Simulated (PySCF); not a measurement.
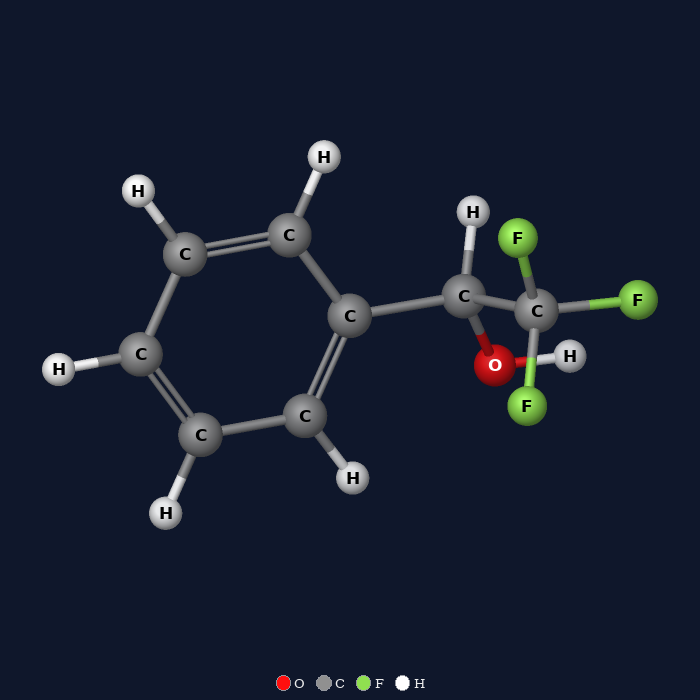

Ball-and-stick drawing of a structure.

Computed geometry: PBE0-D3(BJ)/def2-SVP optimisation. No frequency run is at hand to confirm it as a minimum.

Question: Give the formula.

Answer: C8H7F3O, 19 atoms: 8 carbon, 7 hydrogen, 3 fluorine and 1 oxygen.

Question: Give the symmetry (Schoenflies symbol).

Answer: C1.

Question: How many bonds of each kind are drawn?

Answer: 8 C–C, 6 C–H, 3 C–F, 1 C–O, 1 O–H.

Question: Does it have rings?

Answer: Independent rings (smallest set): 1 of 6 members, 1 of them aromatic.

Question: Write the SMILES.

Answer: O[C@@H](c1ccccc1)C(F)(F)F

More results for the same structure follow; atom numbers are the same in all pictures, views and colours differ.

## NMR shielding

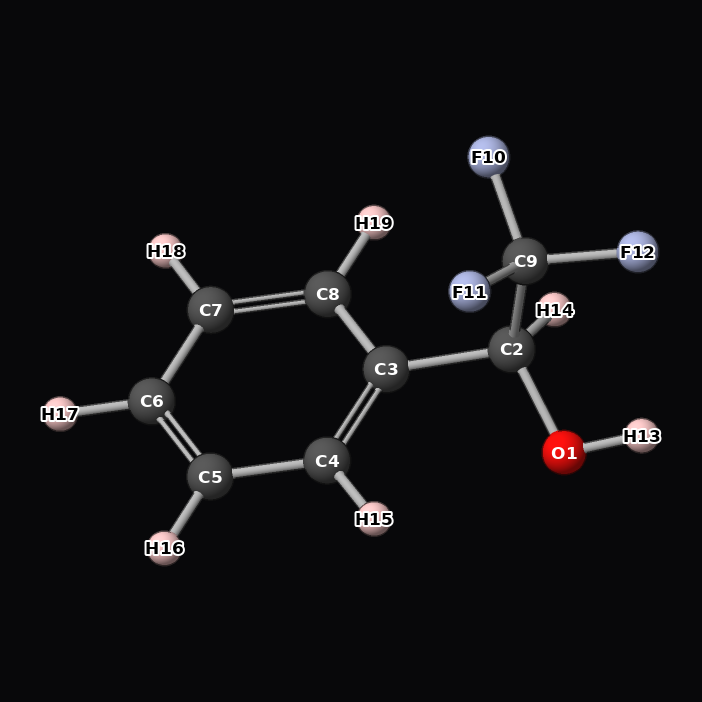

The questions are on isotropic NMR shieldings of the F atoms. No frequency run is at hand to confirm it as a minimum. Method: GIAO PBE0/pcSseg-1 NMR shielding, non-relativistic, gas phase (PySCF 2.14.0).

Give the isotropic NMR shieldings of the F atoms atom by atom.

| atom | σ (ppm) |
| --- | --- |
| F10 | 268.3 |
| F11 | 278.4 |
| F12 | 271.0 |

## Spin–spin coupling

No frequency run is at hand to confirm it as a minimum. Properties computed with B3LYP/pcJ-1 indirect spin-spin coupling, non-relativistic, gas phase (PySCF 2.14.0). Isotopes: 13C, 19F, 1H, 17O.

Give the spin–spin coupling constants of these pairs, with the number of bonds between them: C9/F10, C9/F11, C3/F10, F11/H14.

| pair | bonds apart | J (Hz) |
| --- | --- | --- |
| C9, F10 | 1 | −349.0 |
| C9, F11 | 1 | −356.4 |
| C3, F10 | 3 | −1.0 |
| F11, H14 | 3 | 18.6 |

Density functionals are unreliable for couplings to fluorine, so those rows may be far off.

## Bond orders

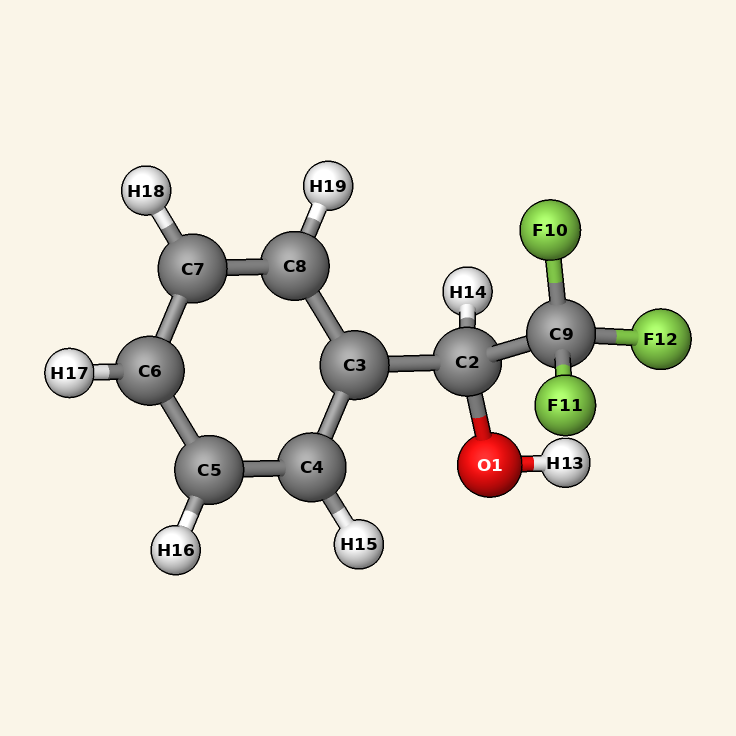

Every bond is drawn as one stick. No frequency run is at hand to confirm it as a minimum. Method: PBE0/pcSseg-1 (PySCF 2.14.0).

List the Mayer bond orders of O1–C2, C2–C3, C2–C9, C3–C4, C3–C8, C4–C5, C5–C6, C6–C7, C7–C8, C9–F10, C9–F11, C9–F12 (bonds between heavy atoms, one of each equivalent set).

```json
{"bond": "O1–C2", "Mayer order": "0.99", "length (Å)": "1.394"}
{"bond": "C2–C3", "Mayer order": "1.02", "length (Å)": "1.506"}
{"bond": "C2–C9", "Mayer order": "0.94", "length (Å)": "1.529"}
{"bond": "C3–C4", "Mayer order": "1.41", "length (Å)": "1.396"}
{"bond": "C3–C8", "Mayer order": "1.38", "length (Å)": "1.397"}
{"bond": "C4–C5", "Mayer order": "1.43", "length (Å)": "1.393"}
{"bond": "C5–C6", "Mayer order": "1.43", "length (Å)": "1.394"}
{"bond": "C6–C7", "Mayer order": "1.43", "length (Å)": "1.394"}
{"bond": "C7–C8", "Mayer order": "1.44", "length (Å)": "1.393"}
{"bond": "C9–F10", "Mayer order": "1.01", "length (Å)": "1.331"}
{"bond": "C9–F11", "Mayer order": "1.03", "length (Å)": "1.327"}
{"bond": "C9–F12", "Mayer order": "0.97", "length (Å)": "1.347"}
```

Wall-clock times with 19 atoms in the input: PBE0/pcSseg-1 NMR shielding, 28 s; B3LYP/pcJ-1 indirect spin-spin coupling, 93 s; PBE0-D3(BJ)/def2-SVP geometry optimisation, 2.2 min. They ran on 2 threads of Intel Xeon Platinum 8375C. This isn't a like-for-like benchmark. The hosts were shared, so the times are rough.
